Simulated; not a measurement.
Consider Mo(110).

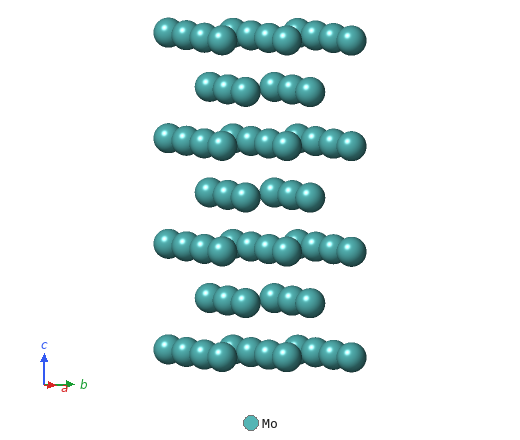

The structure (molybdenum teal). 3×2×1 cells are drawn. Some periodic images of atoms are drawn too.

The cell holds 7 atoms: 7 Mo. Cell: a = 2.728 Å, b = 2.728 Å, c = 31.364 Å, α = 90.0°, β = 90.0°, γ = 70.5°. Vacuum lies along c.

```xyz
7
Lattice="2.2274 -1.5750 0.0000 2.2274 1.5750 0.0000 0.0000 0.0000 31.3643" Properties=species:S:1:pos:R:3
Mo    0.0000    0.0000    9.0000
Mo    2.2274    0.0000   11.2274
Mo    0.0000    0.0000   13.4548
Mo    2.2274    0.0000   15.6822
Mo    0.0000    0.0000   17.9095
Mo    2.2274    0.0000   20.1369
Mo    0.0000    0.0000   22.3643
```

Method: plane-wave DFT, PBE, built-in PAW. Settings: metal Mo, face 110, setting PBE, built-in PAW (420 eV).

Running mean over 2.227 Å of the planar mean; the ramp of the sawtooth is left out.

Question: Predict the electron's electrostatic potential energy less the Fermi level against z.

In the vacuum the potential turns flat, and its height over the Fermi level, 4.66 eV, is the work function of the face beside that plateau.

The electron's electrostatic potential energy less the Fermi level by z:

| z (Å) | electron's electrostatic potential energy less the Fermi level (eV) |
| --- | --- |
| 4 | 4.66 |
| 6 | 4.52 |
| 8 | -6.00 |
| 10 | -12.7 |
| 12 | -12.9 |
| 14 | -12.8 |
| 16 | -12.8 |
| 18 | -12.8 |
| 20 | -12.9 |
| 22 | -12.6 |
| 24 | 1.08 |
| 26 | 4.63 |
| 28 | 4.66 |

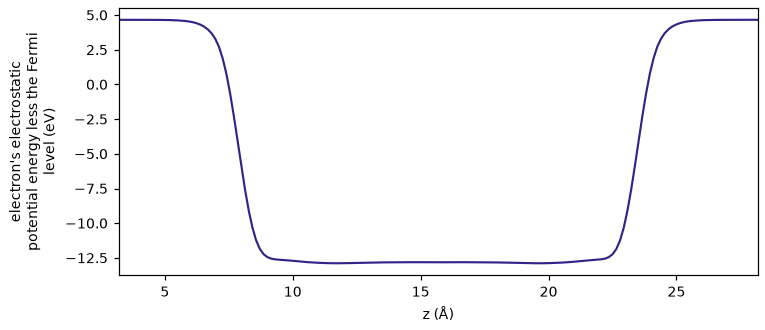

Electron's electrostatic potential energy less the Fermi level against z.

Wall times in the study that this comes from, which may hold more runs than are used here (Mo, 7 atoms, k-mesh 16×16×1), all on 4 threads of Arm Neoverse N1, shared host:

| run | level | cutoff | wall time |
| --- | --- | --- | --- |
| SCF | PBE | 420 eV | 97 s |
| SCF | LDA | 420 eV | 97 s |
| SCF | PBEsol | 420 eV | 100 s |
| SCF | RPBE | 420 eV | 98 s |
| SCF | r2SCAN | 500 eV | 3.1 min |
| SCF | PBE | 1800 eV | 23 min |
| SCF | PBE | 1088.5 eV | 6.5 min |
| SCF | LDA | 1088.5 eV | 5.8 min |
| relaxation of atoms | PBE | 420 eV | 4.4 min |
| SCF | PBE, spin-orbit | 420 eV | 13 min |

[Logs are printed without paths, hosts, clocks, repeated set-up lines and the standing remarks that a program may print on its own settings, such as how far it seeks lower states.]

[Hosts, paths, dates, database ids (printed as entryN), source tags and the programs' standing remarks are cut or masked in the printed files.]

[Maps of the electrostatic potential energy from the program leave out the sawtooth potential of an applied field or a dipole correction, so their vacuum need not be flat; planar profiles and work functions include it.]
